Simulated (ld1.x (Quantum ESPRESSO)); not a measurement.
# An ultrasoft potential for Te, from input to tests

Do these settings give a usable potential? It is generated, then checked for transferability, scattering, ghosts and hardness.

The numbers are computed with ld1.x (Quantum ESPRESSO) 7.5 (LDA (PW92), scalar-relativistic, spin-unpolarised reference atom).

### 1 Settings

The settings as typed:

| Item | Value |
| --- | --- |
| element | tellurium (Te, Z = 52) |
| type | ultrasoft |
| frozen core | [Kr] 4d10 |
| valence charge | 6 |
| reference configuration | 5s2 5p4 |
| partial waves | 5s (bound): rcut 1.80, rcutus 1.90 bohr; 5s channel at 0.05 Ry: rcut 1.80, rcutus 1.90 bohr; 5p (bound): rcut 1.65, rcutus 1.95 bohr; 5p channel at 0.7 Ry: rcut 1.65, rcutus 1.95 bohr; 5d channel at -0.15 Ry: rc 1.60 bohr |
| local potential | the d channel |
| core correction | not asked for |
| augmentation charge | PSQ, inside the norm-conserving radii |

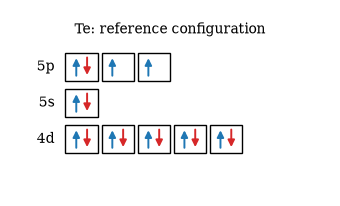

The outer shells as boxes. The arrows follow Hund's rule for the drawing; the calculation itself is spin-unpolarised.

The nodes and maxima of the atom's own shells, from an earlier all-electron run, set the scale for the radii.

All-electron outer shells of the reference configuration (LDA (PW92), scalar-relativistic, ld1.x):

```
shell  level (eV)  outermost node (bohr)  outermost maximum (bohr)
   4p     -114.20                   0.38                      0.74
   4d      -41.70                   0.36                      0.81
   5s      -15.36                   0.91                      1.77
   5p       -6.11                   1.00                      2.17
```

### 2 Generating the potential

File Te.in:

```
 &input
   title='Te', zed=52., rel=1, dft='PW', iswitch=3,
   config='[Kr] 4d10 5s2 5p4 5d-2',
   nld=3, rlderiv=2.15, eminld=-3.0, emaxld=5.0, deld=0.02
 /
 &inputp
   pseudotype=3, tm=.true., lloc=2,
   nlcc=.false.,
   which_augfun='PSQ', rmatch_augfun_nc=.true.,
   file_pseudopw='Te.UPF', file_wfcaegen='ae.wfc', file_wfcncgen='nc.wfc', file_beta='beta', file_chi='chi', file_wfcusgen='us.wfc'
 /
5
5S  1  0   2.00   0.00  1.80  1.90  0.0
5S  1  0   0.00   0.05  1.80  1.90  0.0
5P  2  1   4.00   0.00  1.65  1.95  0.0
5P  2  1   0.00   0.70  1.65  1.95  0.0
5D  3  2  -2.00  -0.15  1.60  1.60  0.0
 &test
   configts(1)='5s2 5p4'
 /
```

Launch:

```bash
$ ld1.x < Te.in > Te.out
```

The output, Te.out (without the banner and most projector matrices):

```text
     Program LD1 v.7.5
     --------------------------- All-electron run ----------------------------

     Te
     scalar relativistic calculation

     atomic number is 52.00
     dft =PW   lsd =0 sic =0 latt =0  beta=0.20 tr2=1.0E-14
     Exchange-correlation= PW
                           (   1   4   0   0   0   0   0)
     mesh =1245 r(mesh) =  99.36066 a.u. xmin = -7.00 dx = 0.01250
     1 Ry =  13.60569312 eV, c = 137.03599908

     n l     nl                  e(Ry)          e(Ha)          e(eV)
     1 0     1S 1( 2.00)     -2322.0749     -1161.0374    -31593.4379
     2 0     2S 1( 2.00)      -356.1607      -178.0804     -4845.8134
     2 1     2P 1( 6.00)      -319.9065      -159.9533     -4352.5498
     3 0     3S 1( 2.00)       -70.8393       -35.4197      -963.8184
     3 1     3P 1( 6.00)       -59.0535       -29.5268      -803.4642
     4 0     4S 1( 2.00)       -12.0534        -6.0267      -163.9953
     4 1     4P 1( 6.00)        -8.3933        -4.1967      -114.1969
     3 2     3D 1(10.00)       -41.1810       -20.5905      -560.2962
     4 2     4D 1(10.00)        -3.0649        -1.5325       -41.7006
     5 0     5S 1( 2.00)        -1.1288        -0.5644       -15.3576
     5 1     5P 1( 4.00)        -0.4492        -0.2246        -6.1111

     final scf error:  9.6E-15 reached in  36 iterations

     Etot =  -13577.696645 Ry,   -6788.848323 Ha, -184733.973871 eV

     Ekin =   14222.642565 Ry,    7111.321283 Ha,  193508.910144 eV
     Encl =  -32856.295653 Ry,  -16428.147827 Ha, -447032.675818 eV
     Eh   =    5395.634599 Ry,    2697.817299 Ha,   73411.348555 eV
     Exc  =    -339.678156 Ry,    -169.839078 Ha,   -4621.556751 eV

     normalization and overlap integrals

     s(1S/1S) =  1.000000  <r> =   0.0278  <r2> =    0.0010  r(max) =   0.0181
     s(2S/2S) =  1.000000  <r> =   0.1200  <r2> =    0.0170  r(max) =   0.1014
     s(2P/2P) =  1.000000  <r> =   0.1048  <r2> =    0.0134  r(max) =   0.0810
     s(3S/3S) =  1.000000  <r> =   0.3226  <r2> =    0.1190  r(max) =   0.2934
     s(3P/3P) =  1.000000  <r> =   0.3206  <r2> =    0.1192  r(max) =   0.2861
     s(4S/4S) =  1.000000  <r> =   0.7647  <r2> =    0.6613  r(max) =   0.7038
     s(4P/4P) =  1.000000  <r> =   0.8213  <r2> =    0.7700  r(max) =   0.7399
     s(3D/3D) =  1.000000  <r> =   0.2970  <r2> =    0.1045  r(max) =   0.2372
     s(4D/4D) =  1.000000  <r> =   0.9732  <r2> =    1.1146  r(max) =   0.8076
     s(5S/5S) =  1.000000  <r> =   2.0760  <r2> =    4.9007  r(max) =   1.7749
     s(5P/5P) =  1.000000  <r> =   2.6628  <r2> =    8.2316  r(max) =   2.1679

     ------------------------ End of All-electron run ------------------------

     --------------------- Generating US pseudopotential ---------------------

      Generating local pot.: lloc=2, matching radius rcloc =   1.6000
      Wfc-us  5S rcutus= 1.913  Estimated cut-off energy=    12.51 Ry
      Wfc-us  5S rcutus= 1.913  Estimated cut-off energy=    14.52 Ry
      Wfc-us  5P rcutus= 1.962  Estimated cut-off energy=    19.02 Ry
      Wfc-us  5P rcutus= 1.962  Estimated cut-off energy=    20.69 Ry

     Q pseudized with Bessel functions
     Expected ecutrho=      99.4876 due to l1=  1   l2=  1

     ------------------- End of pseudopotential generation -------------------

     [... the all-electron block is printed once more ...]


     Computing logarithmic derivative in   2.15443
     Computing logarithmic derivative in   2.15443
     Computing the partial wave expansion
     R is outside the sphere for l=    0 j= 0.00
     R is outside the sphere for l=    0 j= 0.00
     R is outside the sphere for l=    1 j= 0.00
     R is outside the sphere for l=    1 j= 0.00
       no projector for channel:   2

     ---------------------- Testing the pseudopotential ----------------------

     Te
     scalar relativistic calculation

     atomic number is 52.00   valence charge is  6.00
     dft =PW   lsd =0 sic =0 latt =0  beta=0.20 tr2=1.0E-14
     mesh =1245 r(mesh) =  99.36066 xmin = -7.00 dx = 0.01250

     n l     nl             e AE (Ry)        e PS (Ry)    De AE-PS (Ry)
     1 0     5S   1( 2.00)       -1.12876       -1.12877        0.00000
     2 1     5P   1( 4.00)       -0.44916       -0.44916        0.00000

     eps = 8.3E-17  iter =  4

     Etot =  -13577.696645 Ry,   -6788.848323 Ha, -184733.973871 eV
     Etotps =   -16.278768 Ry,      -8.139384 Ha,    -221.483915 eV

     Ekin =       4.653256 Ry,       2.326628 Ha,      63.310772 eV
     Encl =     -25.898898 Ry,     -12.949449 Ha,    -352.372455 eV
     Ehrt =      13.241167 Ry,       6.620584 Ha,     180.155259 eV
     Ecxc =      -3.340031 Ry,      -1.670015 Ha,     -45.443433 eV
     Epseu=      -4.934262 Ry,      -2.467131 Ha,     -67.134060 eV

     ---------------------- End of pseudopotential test ----------------------
```

Run time: 2.1 s. Hardware: 1 thread, shared host. This counts the later configuration tests of the new file too.

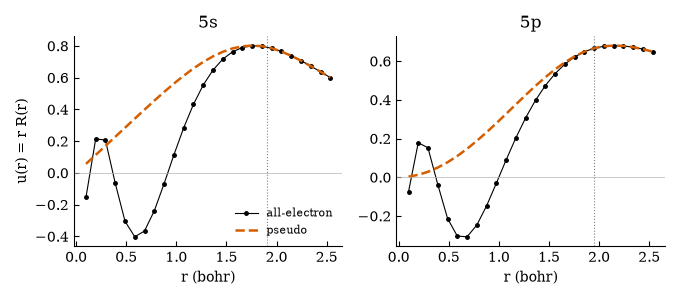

All-electron and pseudo partial waves (5s, 5p), with the matching radii dotted. The curves join 26 sampled radii, too few to resolve the innermost nodes.

### 3 Configuration tests

File Te.test.in:

```
 &input
   title='Te', zed=52., rel=1, dft='PW', iswitch=2,
   config='[Kr] 4d10 5s2 5p4 5d-2'
 /
 &test
   file_pseudo='Te.UPF', nconf=10,
   configts(1)='5s2 5p4',
   configts(2)='5s2 5p3',
   configts(3)='5s2 5p2',
   configts(4)='5s2 5p1',
   configts(5)='5s1 5p4',
   configts(6)='5s1 5p5',
   configts(7)='5s2 5p3.5',
   configts(8)='5s0 5p6',
   configts(9)='5s2 5p4', lsdts(9)=1,
   configts(10)='5s2 5p3', lsdts(10)=1
 /
```

Launch:

```bash
$ ld1.x < Te.test.in > Te.test.out
```

Te.test.out, the pseudopotential blocks:

```text
     ---------------------- Testing the pseudopotential ----------------------

     Te
     scalar relativistic calculation

     atomic number is 52.00   valence charge is  6.00
     dft =PW   lsd =0 sic =0 latt =0  beta=0.20 tr2=1.0E-14
     mesh =1245 r(mesh) =  99.36066 xmin = -7.00 dx = 0.01250

     n l     nl             e AE (Ry)        e PS (Ry)    De AE-PS (Ry)
     1 0     5S   1( 2.00)       -1.12876       -1.12877        0.00000
     2 1     5P   1( 4.00)       -0.44916       -0.44916        0.00000

     eps = 8.3E-17  iter =  4

     Etot =  -13577.696645 Ry,   -6788.848323 Ha, -184733.973871 eV
     Etotps =   -16.278768 Ry,      -8.139384 Ha,    -221.483915 eV

     Ekin =       4.653256 Ry,       2.326628 Ha,      63.310772 eV
     Encl =     -25.898898 Ry,     -12.949449 Ha,    -352.372455 eV
     Ehrt =      13.241167 Ry,       6.620584 Ha,     180.155259 eV
     Ecxc =      -3.340031 Ry,      -1.670015 Ha,     -45.443433 eV
     Epseu=      -4.934262 Ry,      -2.467131 Ha,     -67.134060 eV

     ---------------------- End of pseudopotential test ----------------------

     ---------------------- Testing the pseudopotential ----------------------

     Te
     [...]
     n l     nl             e AE (Ry)        e PS (Ry)    De AE-PS (Ry)
     1 0     5S   1( 2.00)       -1.74434       -1.74521        0.00087
     2 1     5P   1( 3.00)       -1.02096       -1.02060       -0.00036

     eps = 2.7E-15  iter =  9

     Etot =  -13576.968285 Ry,   -6788.484143 Ha, -184724.064028 eV
     Etotps =   -15.550375 Ry,      -7.775187 Ha,    -211.573625 eV
     dEtot_ae =       0.728360 Ry
     dEtot_ps =       0.728393 Ry,   Delta E=      -0.000033 Ry

     [...]
     ---------------------- End of pseudopotential test ----------------------

     ---------------------- Testing the pseudopotential ----------------------

     Te
     [...]
     n l     nl             e AE (Ry)        e PS (Ry)    De AE-PS (Ry)
     1 0     5S   1( 2.00)       -2.43060       -2.43240        0.00181
     2 1     5P   1( 2.00)       -1.66013       -1.65888       -0.00125

     eps = 5.5E-15  iter = 15

     Etot =  -13575.632948 Ry,   -6787.816474 Ha, -184705.895845 eV
     Etotps =   -14.215408 Ry,      -7.107704 Ha,    -193.410483 eV
     dEtot_ae =       2.063697 Ry
     dEtot_ps =       2.063359 Ry,   Delta E=       0.000338 Ry

     [...]
     ---------------------- End of pseudopotential test ----------------------

     ---------------------- Testing the pseudopotential ----------------------

     Te
     [...]
     n l     nl             e AE (Ry)        e PS (Ry)    De AE-PS (Ry)
     1 0     5S   1( 2.00)       -3.17060       -3.17182        0.00122
     2 1     5P   1( 1.00)       -2.35084       -2.34654       -0.00429

     eps = 4.7E-15  iter = 13

     Etot =  -13573.631776 Ry,   -6786.815888 Ha, -184678.668514 eV
     Etotps =   -12.216150 Ry,      -6.108075 Ha,    -166.209193 eV
     dEtot_ae =       4.064869 Ry
     dEtot_ps =       4.062617 Ry,   Delta E=       0.002252 Ry

     [...]
     ---------------------- End of pseudopotential test ----------------------

     ---------------------- Testing the pseudopotential ----------------------

     Te
     [...]
     n l     nl             e AE (Ry)        e PS (Ry)    De AE-PS (Ry)
     1 0     5S   1( 1.00)       -1.80225       -1.79934       -0.00291
     2 1     5P   1( 4.00)       -1.06548       -1.06632        0.00085

     eps = 3.8E-15  iter = 16

     Etot =  -13576.238194 Ry,   -6788.119097 Ha, -184714.130630 eV
     Etotps =   -14.821149 Ry,      -7.410575 Ha,    -201.652010 eV
     dEtot_ae =       1.458451 Ry
     dEtot_ps =       1.457618 Ry,   Delta E=       0.000833 Ry

     [...]
     ---------------------- End of pseudopotential test ----------------------

     ---------------------- Testing the pseudopotential ----------------------

     Te
     [...]
     n l     nl             e AE (Ry)        e PS (Ry)    De AE-PS (Ry)
     1 0     5S   1( 1.00)       -1.18452       -1.18081       -0.00371
     2 1     5P   1( 5.00)       -0.48898       -0.48977        0.00079

     eps = 7.0E-15  iter = 16

     Etot =  -13577.009015 Ry,   -6788.504507 Ha, -184724.618185 eV
     Etotps =   -15.593004 Ry,      -7.796502 Ha,    -212.153625 eV
     dEtot_ae =       0.687630 Ry
     dEtot_ps =       0.685764 Ry,   Delta E=       0.001867 Ry

     [...]
     ---------------------- End of pseudopotential test ----------------------

     ---------------------- Testing the pseudopotential ----------------------

     Te
     [...]
     n l     nl             e AE (Ry)        e PS (Ry)    De AE-PS (Ry)
     1 0     5S   1( 2.00)       -1.42623       -1.42663        0.00040
     2 1     5P   1( 3.50)       -0.72531       -0.72516       -0.00015

     eps = 9.3E-15  iter = 14

     Etot =  -13577.403996 Ry,   -6788.701998 Ha, -184729.992182 eV
     Etotps =   -15.986073 Ry,      -7.993036 Ha,    -217.501603 eV
     dEtot_ae =       0.292649 Ry
     dEtot_ps =       0.292695 Ry,   Delta E=      -0.000046 Ry

     [...]
     ---------------------- End of pseudopotential test ----------------------
```

3 tests gave no usable energy difference (5s0 5p6); the test run stopped with "negative rho".

Excitation and ionisation energies from 5s2 5p4, with the error of the potential.

```tsv
valence configuration	charge	ΔE all-electron (eV)	error AE − PS (meV)
5s2 5p3	+1	9.910	-0.4
5s2 5p2	+2	28.078	+4.6
5s2 5p1	+3	55.305	+31
5s1 5p4	+1	19.843	+11
5s1 5p5	0	9.356	+25
5s2 5p3.5	+0.5	3.982	-0.6
```

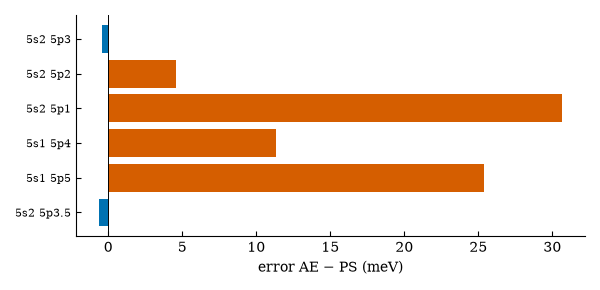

Error of the potential in each test configuration.

### 4 Scattering by logarithmic derivatives

Taken from the files of the generation run. The phase is arctan(r·u′/u) with u = r·R, unwrapped, with energies in Ry. A pole is an energy at which the radial function vanishes at the test radius. The pseudo phase is shifted by a multiple of π to meet the all-electron one at the reference energy. Levels narrower than the energy grid can be missing from the poles. Left out: s, where the overlap operator is not positive , so their phases aren't trusted. The last column is the largest difference on the grid between −1 and +1 Ry.

| channel | radius (bohr) | reference (Ry) | poles AE | poles PS | window around the reference with phases within 0.05 rad (Ry) | largest difference near zero (rad) |
| --- | --- | --- | --- | --- | --- | --- |
| p | 2.15 | -0.45 | 3.17 | 3.20 | the whole range | 0.000 |
| d | 2.15 | -0.15 | -2.92 | -0.13 | -1.6 to -0.1 | 3.130 |

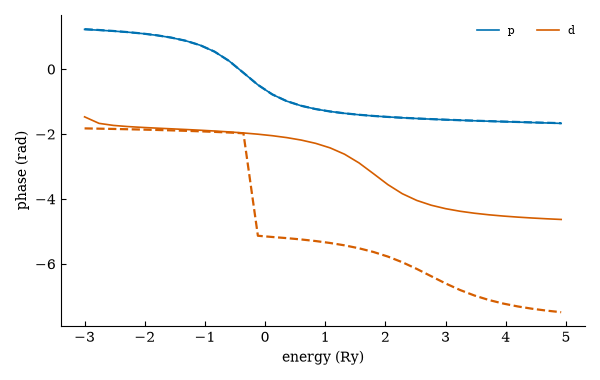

Phases by channel: all-electron solid, pseudo dashed.

### 5 Cutoff and ghost test in a Bessel basis

A separate test, outside the generator: the pseudo-atom's Hamiltonian at the reference potential is diagonalised in spherical Bessel functions j_l(qr) that vanish at 20 bohr, with q² up to the cutoff.

No cutoffs are read. The overlap operator is not positive in s (lowest eigenvalue -0.821), so the test is not defined there. Ghost test: ghost states, bound below the all-electron valence or empty levels of the same l: p at -382.3 eV, p at -45.5 eV, d at -1.63 eV (s not tested).

### 6 Results

```
                                                quantity                                           value
                                                 cutoffs                                  not determined
                                            bound ghosts  p at -382.25 eV, p at -45.51 eV, d at -1.63 eV
                            largest test error (AE − PS)         +31 meV, for 5s2 5p1 (3 tests unsolved)
largest phase difference near zero energy, channels read                                       3.130 rad
         lowest eigenvalue of the overlap (Bessel basis)                                      -0.821 (s)
               density cutoff estimated by the generator                                           99 Ry
```

In words: A bound ghost (p, d) makes it unfit for use: electrons can fall into a state that the atom doesn't have. The overlap operator is not positive definite in s, so a plane-wave run would break down once the basis is large enough. The worst unpolarised test, 5s2 5p1, is off by 31 meV on 55.3 eV; by total energies transferability rates as fair where solved. That test lies far up in energy; among those under 40 eV, nearer to bonding, the largest error is 25 meV. The test run broke off, so later configurations gave nothing; the verdict rests on few tests. No cutoffs are read. Of the channels read, d scatters worst near zero energy, by up to 3.13 rad. A step near π is an extra or missing state, not a misfit of shape. The pseudo curves have a pole with no partner nearby in the atom's: d at -0.13 Ry. These are tests on the free atom; a crystal test is still owed.
